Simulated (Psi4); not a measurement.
Energy and gradient calculation of C2H3IO (charge +1)

System: C2H3IO (acetyl iodide), charge +1, multiplicity 2.
Method: TPSSh/def2-SVP, UKS, core potentials def2 (Psi4 1.11).

The geometry is that of the parent species in another charge or spin state. The geometry comes from this level: PBE0-D4/def2-TZVP.

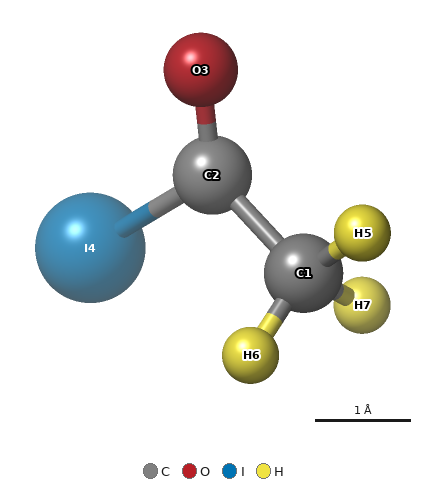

Figure 1. The structure as given in the input (ball-and-stick view, seen at a tilt; atoms are numbered from 1 in the order of the input). Bond lengths as drawn: C–C 1.49 Å, C–H 1.09 Å, C–I 2.20 Å and C–O 1.18 Å.

## The input (calc.inp)
```
memory 2.2 GB

molecule {
  1 2
  C
  C 1 R2
  O 2 R3 1 A3
  I 2 R4 3 A4 1 D4
  H 1 R5 2 A5 3 D5
  H 1 R6 5 A6 2 D6
  H 1 R7 5 A7 6 D7

  R2 = 1.491615
  R3 = 1.175238
  A3 = 127.99793
  R4 = 2.198852
  A4 = 120.14057
  D4 = 179.97404
  R5 = 1.09042
  A5 = 109.41561
  D5 = -0.28196
  R6 = 1.091139
  A6 = 110.81634
  D6 = -120.40291
  R7 = 1.091061
  A7 = 110.85243
  D7 = -119.10149
  units angstrom
  symmetry c1
  no_reorient
  no_com
}

set {
  basis def2-SVP
  reference uks
  puream true
  e_convergence 1e-09
  d_convergence 1e-08
  scf_type pk
  dft_radial_points 99
  dft_spherical_points 590
  maxiter 100
}

e_tot, wfn = gradient('tpssh', return_wfn=True)
oeprop(wfn, 'MULLIKEN_CHARGES', 'DIPOLE', 'QUADRUPOLE')
```

Hardware: 1 thread of AMD EPYC (Zen 3), 24 GiB of memory available, shared host.

Run as:
```bash
psi4 calc.inp calc.out -n 1
```

## What the program printed
```
Psi4 1.11 release

gradient() will perform analytic gradient computation.

   => Loading Basis Set <=

    Name: DEF2-SVP
    Role: ORBITAL
    Keyword: BASIS

    !!!  WARNING: ECP capability is in beta. Please check occupations closely.  !!!

         ---------------------------------------------------------
                                   SCF
                              UKS Reference
                        1 Threads,   2098 MiB Core
         ---------------------------------------------------------

  ==> Geometry <==

    Molecular point group: c1
    Full point group: C1

    Geometry (in Angstrom), charge = 1, multiplicity = 2:

       Center              X                  Y                   Z               Mass
    ------------   -----------------  -----------------  -----------------  -----------------
         C            0.000651410863    -1.437189570180    -2.032929177335    12.000000000000
         C            0.000651410863    -1.437189570180    -0.541314177335    12.000000000000
         O            0.000651410863    -2.363315892221     0.182201124692    15.994914619570
         I           -0.000210161499     0.603535549418     0.277459516575   126.904471900000
         H            0.005712330767    -2.465587251361    -2.395404518334     1.007825032230
         H           -0.881645736279    -0.904234760385    -2.390833120010     1.007825032230
         H            0.876545924763    -0.894583450379    -2.391818442982     1.007825032230

  Running in c1 symmetry.

  Rotational constants: A =      0.34120  B =      0.07416  C =      0.06161 [cm^-1]
  Rotational constants: A =  10228.81829  B =   2223.21650  C =   1847.07329 [MHz]
  Nuclear repulsion =  172.521798088848584

  Charge       = 1
  Multiplicity = 2
  Electrons    = 47
  Nalpha       = 24
  Nbeta        = 23

  ==> Algorithm <==

  SCF Algorithm Type is PK.
  DIIS enabled.
  MOM disabled.
  Fractional occupation disabled.
  Guess Type is SAD.
  Energy threshold   = 1.00e-09
  Density threshold  = 1.00e-08
  Integral threshold = 1.00e-12

  ==> Primary Basis <==

  Basis Set: DEF2-SVP
    Blend: DEF2-SVP
    Number of shells: 37
    Number of basis functions: 83
    Number of Cartesian functions: 88
    Spherical Harmonics?: true
    Max angular momentum: 2

  Core potential: DEF2-SVP
    Number of shells: 4
    Number of ECP primitives: 29
    Number of ECP core electrons: 28
    Max angular momentum: 3

  ==> DFT Potential <==

   => LibXC <=

    Version 7.1.2

   => Composite Functional: TPSSH <=

    TPSSh Hyb-GGA Exchange-Correlation Functional

    Deriv               =              1
    GGA                 =           TRUE
    Meta                =           TRUE

    Exchange Hybrid     =           TRUE
    MP2 Hybrid          =          FALSE

   => Exchange Functionals <=

    0.9000   Tao, Perdew, Staroverov & Scuseria

   => Exact (HF) Exchange <=

    0.1000               HF

   => Correlation Functionals <=

    1.0000   Tao, Perdew, Staroverov & Scuseria

   => LibXC Density Thresholds  <==

    XC_HYB_MGGA_XC_TPSSH:  1.00E-15

   => Molecular Quadrature <=

    Radial Scheme          =       TREUTLER
    Pruning Scheme         =           NONE
    Nuclear Scheme         =       TREUTLER

    Blocking Scheme        =         OCTREE
    BS radius alpha        =              1
    Pruning alpha          =              1
    Radial Points          =             99
    Spherical Points       =            590
    Total Points           =         382277
    Total Blocks           =           2770
    Max Points             =            256
    Max Functions          =             82
    Weights Tolerance      =       1.00E-15

  ==> Integral Setup <==

  Using in-core PK algorithm.
   Calculation information:
      Number of atoms:                   7
      Number of AO shells:              37
      Number of primitives:             74
      Number of atomic orbitals:        88
      Number of basis functions:        83

      Integral cutoff                 1.00e-12
      Number of threads:                 1

  Performing in-core PK
  Using 12155682 doubles for integral storage.
  We computed 235682 shell quartets total.
  Whereas there are 247456 unique shell quartets.

  ==> DiskJK: Disk-Based J/K Matrices <==

    J tasked:                  Yes
    K tasked:                  Yes
    wK tasked:                  No
    Memory [MiB]:              362
    Schwarz Cutoff:          1E-12

  Cached 50.0% of DFT collocation blocks in 0.937 [GiB].

  Minimum eigenvalue in the overlap matrix is 3.7342531923E-03.
  Reciprocal condition number of the overlap matrix is 6.9828694888E-04.
    Using symmetric orthogonalization.

  ==> Pre-Iterations <==

  SCF Guess: Superposition of Atomic Densities via on-the-fly atomic UHF (no occupation information).

   -------------------------
    Irrep   Nso     Nmo
   -------------------------
     A         83      83
   -------------------------
    Total      83      83
   -------------------------

  ==> Iterations <==

                        Total Energy        Delta E     RMS |[F,P]|

   @UKS iter SAD:  -447.64414785759914   -4.47644e+02   0.00000e+00
   @UKS iter   1:  -450.21945889456646   -2.57531e+00   7.19506e-03 DIIS/ADIIS
   @UKS iter   2:  -449.87550072753066    3.43958e-01   1.17930e-02 DIIS/ADIIS
   @UKS iter   3:  -450.22334477753606   -3.47844e-01   6.74390e-03 DIIS/ADIIS
   @UKS iter   4:  -450.38732483950554   -1.63980e-01   7.19743e-04 DIIS/ADIIS
   @UKS iter   5:  -450.38889085293010   -1.56601e-03   5.25826e-04 DIIS/ADIIS
   @UKS iter   6:  -450.39008482693339   -1.19397e-03   2.09911e-04 DIIS/ADIIS
   @UKS iter   7:  -450.39017681351970   -9.19866e-05   1.64716e-04 DIIS/ADIIS
   @UKS iter   8:  -450.39031762629423   -1.40813e-04   9.04382e-05 DIIS
   @UKS iter   9:  -450.39042327691732   -1.05651e-04   5.66768e-05 DIIS
   @UKS iter  10:  -450.39048704375938   -6.37668e-05   1.55047e-05 DIIS
   @UKS iter  11:  -450.39050378480533   -1.67410e-05   1.30665e-05 DIIS
   @UKS iter  12:  -450.39050810851597   -4.32371e-06   1.30672e-05 DIIS
   @UKS iter  13:  -450.39051011433440   -2.00582e-06   3.08418e-06 DIIS
   @UKS iter  14:  -450.39051153570904   -1.42137e-06   5.05937e-06 DIIS
   @UKS iter  15:  -450.39051169819743   -1.62488e-07   7.71221e-07 DIIS
   @UKS iter  16:  -450.39051170487210   -6.67467e-09   2.65357e-07 DIIS
   @UKS iter  17:  -450.39051170553506   -6.62965e-10   4.56870e-08 DIIS
   @UKS iter  18:  -450.39051170556320   -2.81375e-11   2.82098e-08 DIIS
   @UKS iter  19:  -450.39051170556655   -3.35376e-12   1.83438e-08 DIIS
   @UKS iter  20:  -450.39051170556934   -2.78533e-12   4.71566e-09 DIIS
  Energy and wave function converged.

  ==> Post-Iterations <==

   Electrons on quadrature grid:
      Nalpha   =   23.9999999370 ; deviation = -6.300e-08
      Nbeta    =   22.9999999461 ; deviation = -5.394e-08
      Ntotal   =   46.9999998831 ; deviation = -1.169e-07

   @Spin Contamination Metric:   4.807647786E-03
   @S^2 Expected:                7.500000000E-01
   @S^2 Observed:                7.548076478E-01
   @S   Expected:                5.000000000E-01
   @S   Observed:                5.000000000E-01

    Orbital Energies [Eh]
    ---------------------

    Alpha Occupied:

       1A    -19.365639     2A    -10.496442     3A    -10.362122
       4A     -7.043875     5A     -5.085836     6A     -5.072780
       7A     -5.063050     8A     -2.159363     9A     -2.157715
      10A     -2.149287    11A     -2.138779    12A     -2.137837
      13A     -1.318112    14A     -0.985881    15A     -0.937390
      16A     -0.757033    17A     -0.703178    18A     -0.679751
      19A     -0.679689    20A     -0.605319    21A     -0.599423
      22A     -0.539748    23A     -0.520065    24A     -0.514002

    Alpha Virtual:

      25A     -0.290332    26A     -0.286125    27A     -0.104329
      28A     -0.065876    29A     -0.060064    30A     -0.016331
      31A      0.020881    32A      0.040392    33A      0.119237
      34A      0.120809    35A      0.127508    36A      0.145597
      37A      0.149200    38A      0.182962    39A      0.187278
      40A      0.258945    41A      0.306679    42A      0.350628
      43A      0.364297    44A      0.387914    45A      0.436825
      46A      0.463191    47A      0.472121    48A      0.472356
      49A      0.518915    50A      0.536396    51A      0.663355
      52A      0.709257    53A      0.774088    54A      0.918482
      55A      0.985271    56A      1.113936    57A      1.264966
      58A      1.325700    59A      1.353465    60A      1.377823
      61A      1.476385    62A      1.512033    63A      1.591217
      64A      1.640581    65A      1.675692    66A      1.795209
      67A      1.888653    68A      2.129962    69A      2.149925
      70A      2.234820    71A      2.324527    72A      2.396004
      73A      2.438365    74A      2.553848    75A      2.731872
      76A      2.747091    77A      2.919761    78A      3.039408
      79A      3.361930    80A     18.254446    81A     18.280905
      82A     18.535688    83A     55.548458

    Beta Occupied:

       1A    -19.359331     2A    -10.497613     3A    -10.361741
       4A     -7.040613     5A     -5.079722     6A     -5.070648
       7A     -5.061802     8A     -2.152804     9A     -2.151789
      10A     -2.144306    11A     -2.136918    12A     -2.135804
      13A     -1.308356    14A     -0.975553    15A     -0.920018
      16A     -0.750745    17A     -0.690908    18A     -0.677946
      19A     -0.673923    20A     -0.598026    21A     -0.597231
      22A     -0.502955    23A     -0.500141

    Beta Virtual:

      24A     -0.460552    25A     -0.284989    26A     -0.279448
      27A     -0.103058    28A     -0.061523    29A     -0.059424
      30A     -0.004618    31A      0.023551    32A      0.052097
      33A      0.137155    34A      0.140162    35A      0.148293
      36A      0.157655    37A      0.163620    38A      0.191333
      39A      0.200172    40A      0.260158    41A      0.316244
      42A      0.357385    43A      0.366816    44A      0.389859
      45A      0.440623    46A      0.465411    47A      0.472814
      48A      0.474681    49A      0.528624    50A      0.539894
      51A      0.667763    52A      0.711288    53A      0.778136
      54A      0.932660    55A      0.986224    56A      1.118923
      57A      1.269171    58A      1.326355    59A      1.352349
      60A      1.377637    61A      1.478372    62A      1.513819
      63A      1.592139    64A      1.641121    65A      1.676828
      66A      1.796403    67A      1.889557    68A      2.131441
      69A      2.153221    70A      2.237813    71A      2.334166
      72A      2.410276    73A      2.446538    74A      2.556627
      75A      2.733388    76A      2.748302    77A      2.923212
      78A      3.050530    79A      3.368897    80A     18.256857
      81A     18.291688    82A     18.538644    83A     55.550514

    Final Occupation by Irrep:
              A
    DOCC [    23 ]
    SOCC [     1 ]
    NA   [    24 ]
    NB   [    23 ]

  @UKS Final Energy:  -450.39051170556934

   => Energetics <=

    Nuclear Repulsion Energy =            172.5217980888485840
    One-Electron Energy =               -1056.2274745043782787
    Two-Electron Energy =                 471.6052669171183993
    DFT Exchange-Correlation Energy =     -38.2901022071579717
    Empirical Dispersion Energy =           0.0000000000000000
    VV10 Nonlocal Energy =                  0.0000000000000000
    Total Energy =                       -450.3905117055693381

  UHF NO Occupations:
  HONO-2 :   22  A 1.9994480
  HONO-1 :   23  A 1.9983844
  HONO-0 :   24  A 1.0000000
  LUNO+0 :   25  A 0.0016156
  LUNO+1 :   26  A 0.0005520
  LUNO+2 :   27  A 0.0001353
  LUNO+3 :   28  A 0.0000412

Computation Completed

Properties will be evaluated at   0.000000,   0.000000,   0.000000 [a0]

Properties computed using the SCF density matrix

 Multipole Moments:

 ------------------------------------------------------------------------------------
     Multipole            Electronic (a.u.)      Nuclear  (a.u.)        Total (a.u.)
 ------------------------------------------------------------------------------------

 L = 1.  Multiply by 2.5417464519 to convert [e a0] to [Debye]
 Dipole X            :         -0.0161893            0.0158486           -0.0003408
 Dipole Y            :         47.4494484          -47.8645304           -0.4150820
 Dipole Z            :         25.5657155          -26.8897054           -1.3239899
 Magnitude           :                                                    1.3875311

 ------------------------------------------------------------------------------------

	total time  =        111 seconds =       1.85 minutes

         ------------------------------------------------------------
                                   SCF GRAD
         ------------------------------------------------------------

  ==> Geometry <==

    Molecular point group: c1
    Full point group: C1

    Geometry (in Angstrom), charge = 1, multiplicity = 2:

       Center              X                  Y                   Z               Mass
    ------------   -----------------  -----------------  -----------------  -----------------
         C            0.000651410863    -1.437189570180    -2.032929177335    12.000000000000
         C            0.000651410863    -1.437189570180    -0.541314177335    12.000000000000
         O            0.000651410863    -2.363315892221     0.182201124692    15.994914619570
         I           -0.000210161499     0.603535549418     0.277459516575   126.904471900000
         H            0.005712330767    -2.465587251361    -2.395404518334     1.007825032230
         H           -0.881645736279    -0.904234760385    -2.390833120010     1.007825032230
         H            0.876545924763    -0.894583450379    -2.391818442982     1.007825032230

  Nuclear repulsion =  172.521798088848584

  ==> Basis Set <==

  Basis Set: DEF2-SVP
    Blend: DEF2-SVP
    Number of shells: 37
    Number of basis functions: 83
    Number of Cartesian functions: 88
    Spherical Harmonics?: true
    Max angular momentum: 2

  Core potential: DEF2-SVP
    Number of shells: 4
    Number of ECP primitives: 29
    Number of ECP core electrons: 28
    Max angular momentum: 3

  ==> DirectJKGrad: Integral-Direct SCF Gradients <==

    Gradient:                    1
    J tasked:                  Yes
    K tasked:                  Yes
    wK tasked:                  No
    Integrals threads:           1
    Schwarz Cutoff:          1E-12

  ==> DFT Potential <==

   => LibXC <=

    Version 7.1.2

   => Composite Functional: TPSSH <=

    TPSSh Hyb-GGA Exchange-Correlation Functional

    Deriv               =              1
    GGA                 =           TRUE
    Meta                =           TRUE

    Exchange Hybrid     =           TRUE
    MP2 Hybrid          =          FALSE

   => Exchange Functionals <=

    0.9000   Tao, Perdew, Staroverov & Scuseria

   => Exact (HF) Exchange <=

    0.1000               HF

   => Correlation Functionals <=

    1.0000   Tao, Perdew, Staroverov & Scuseria

   => LibXC Density Thresholds  <==

    XC_HYB_MGGA_XC_TPSSH:  1.00E-15

   => Molecular Quadrature <=

    Radial Scheme          =       TREUTLER
    Pruning Scheme         =           NONE
    Nuclear Scheme         =       TREUTLER

    Blocking Scheme        =         OCTREE
    BS radius alpha        =              1
    Pruning alpha          =              1
    Radial Points          =             99
    Spherical Points       =            590
    Total Points           =         382277
    Total Blocks           =           2770
    Max Points             =            256
    Max Functions          =             82
    Weights Tolerance      =       1.00E-15

  -Total Gradient:
     Atom            X                  Y                   Z
    ------   -----------------  -----------------  -----------------
       1        0.000016059353    -0.001949719765    -0.003901197773
       2       -0.000031472529     0.028564004328     0.035481299416
       3        0.000010844314    -0.012606954241    -0.018764639281
       4        0.000014588661    -0.014445066127    -0.017876145046
       5       -0.000032285547     0.005934648323     0.001594356376
       6        0.007932697473    -0.002707479927     0.001728598086
       7       -0.007910313453    -0.002788910916     0.001739910205

	total time  =         10 seconds =       0.17 minutes

Properties will be evaluated at   0.000000,   0.000000,   0.000000 [a0]
OEProp: No title given, name of density matrix used for the following properties is 'SCF alpha density'

 Multipole Moments:

 ------------------------------------------------------------------------------------
     Multipole            Electronic (a.u.)      Nuclear  (a.u.)        Total (a.u.)
 ------------------------------------------------------------------------------------

 L = 1.  Multiply by 2.5417464519 to convert [e a0] to [Debye]
 Dipole X            :         -0.0161893            0.0158486           -0.0003408
 Dipole Y            :         47.4494484          -47.8645304           -0.4150820
 Dipole Z            :         25.5657155          -26.8897054           -1.3239899
 Magnitude           :                                                    1.3875311

 L = 2.  Multiply by 1.3450342976 to convert [e a0^2] to [Debye ang]
 Quadrupole XX       :        -35.7316589            5.5197027          -30.2119562
 Quadrupole XY       :          0.0988323           -0.0990411           -0.0002088
 Quadrupole XZ       :          0.0457058           -0.0461519           -0.0004460
 Quadrupole YY       :       -332.5576659          308.0817690          -24.4758969
 Quadrupole YZ       :       -113.4522474          118.3712115            4.9189640
 Quadrupole ZZ       :       -187.1507249          163.9831053          -23.1676196
 Traceless XX        :        149.4150243         -153.6751563           -4.2601320
 Traceless YY        :       -147.4109827          148.8869100            1.4759273
 Traceless ZZ        :         -2.0040416            4.7882463            2.7842047

 ------------------------------------------------------------------------------------
  Mulliken Charges: (a.u.)
   Center  Symbol    Alpha    Beta     Spin     Total
       1     C     3.00880  2.98887  0.01993  0.00233
       2     C     2.98899  3.05130 -0.06231 -0.04029
       3     O     4.09215  3.87777  0.21437  0.03008
       4     I    12.60744 11.78401  0.82343  0.60856
       5     H     0.42946  0.42875  0.00072  0.14179
       6     H     0.43644  0.43456  0.00189  0.12900
       7     H     0.43672  0.43475  0.00197  0.12852

   Total alpha = 24.00000, Total beta = 23.00000, Total charge =  1.00000

    Psi4 run time: 0:02:01.77
```

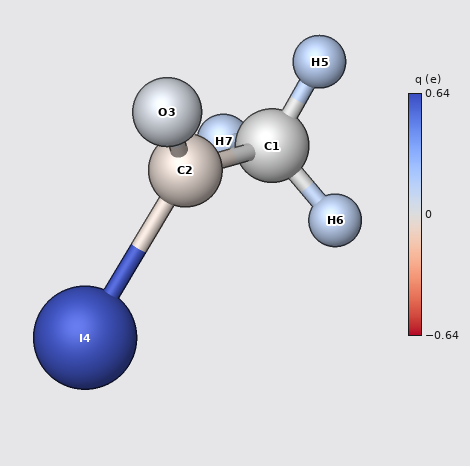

Figure 2. Mulliken charges, as the colour of each atom (ball-and-stick view, seen at a tilt; atoms are numbered from 1 in the order of the input). By element: C −0.04 to 0.00, O +0.03, I +0.61 and H +0.13 to +0.14 e.

## Summary

- outcome: converged
- total energy: −450.390512 hartree
- basis functions: 83
- largest force: 2.342 eV/Å
- ⟨S²⟩: 0.755
- wall time: 2.1 min
- peak memory: 1.3 GiB
